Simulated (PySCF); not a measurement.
**C5H9PS: density, localisation and related maps**

Input

```
{"job": {"kind": "nmr", "xc": "PBE0", "basis": "pcSseg-1"}, "charge": 0, "multiplicity": 1}
C      2.270745    -0.375630    -0.161232
C      0.794653    -0.261672    -0.021816
C     -0.131140    -1.207652    -0.147376
C     -1.569353    -0.826574     0.042878
C     -1.677230     0.701310    -0.027529
P      0.018289     1.356720     0.291177
S      0.629129     2.908424    -0.679132
H      2.628394     0.392781    -0.847948
H      2.753607    -0.203523     0.801739
H      2.559758    -1.356230    -0.532427
H      0.105995    -2.241823    -0.349340
H     -1.906807    -1.192627     1.017113
H     -2.195745    -1.300787    -0.715708
H     -1.944285     1.030224    -1.037291
H     -2.412073     1.113643     0.665186
H      0.068463     1.472358     1.690295
```

Launched as:

```sh
OMP_NUM_THREADS=1 python probes_run.py task.json out
```

Geometry: GFN2-xTB.

The calculation used PBE0/pcSseg-1, SCF density, gas phase, non-relativistic (PySCF).

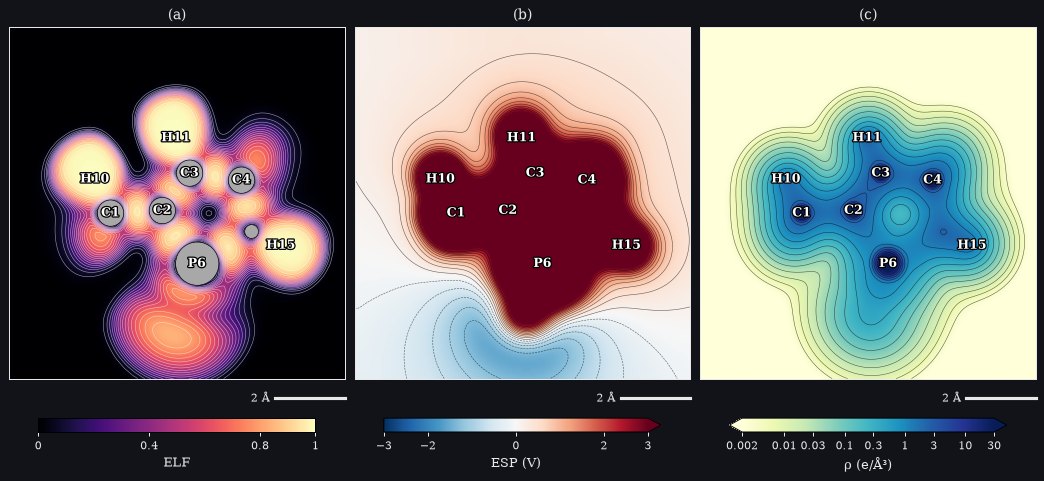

Figure 1. (a) electron localisation function; (b) molecular electrostatic potential; (c) total electron density on the plane of atoms C1, C2 and P6. Grey discs cover the atomic cores in the ELF map.

What does the map show?

- Atoms in the plane: C, P and H.
- C–C (1.33 Å): ρ at the midpoint is about 2.3 e/Å³; the ELF peaks at about 0.90 between the atoms: a short, multiple covalent bond.
- C–P (1.82 Å): the density is about 1.2 e/Å³ at the midpoint; the ELF peaks at about 0.95 between the atoms: localised, covalent bonding.
- C–H (1.08 Å): ρ at the midpoint is about 2 e/Å³; the ELF climbs to about 1 towards the hydrogen, as it does in any bond to H; an ordinary covalent bond to hydrogen.
- C–C (1.49 Å): the density is about 1.7 e/Å³ at the midpoint; the ELF peaks at about 0.95 between the atoms; localised, covalent bonding.
- The ELF also peaks beside S7, away from the bonds: lone-pair regions.
- In this plane, outside the dense part of the molecule, the potential is most negative (−1.5 V) near S7, which lies off the plane.

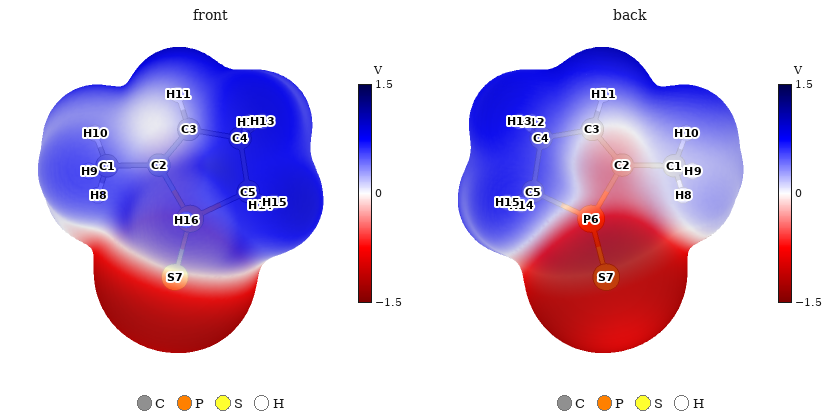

Figure 2. The electrostatic potential painted on the density surface at 0.001 e/bohr³, seen from the front and from behind; red is negative and blue positive.

Which sites attract a positive test charge, and which a negative one?

A positive charge is drawn to the negative regions and a negative charge to the positive ones. The most negative region (about −1.3 V) lies over S7, the most positive (about +1.0 V) over H11 and H15.

Time and hardware: the PBE0/pcSseg-1 NMR shielding run behind this (16 atoms in its input) took 27 s (wall time) on one thread of Arm Neoverse V2, with a peak memory of 0.87 GiB. The host was shared with other jobs.
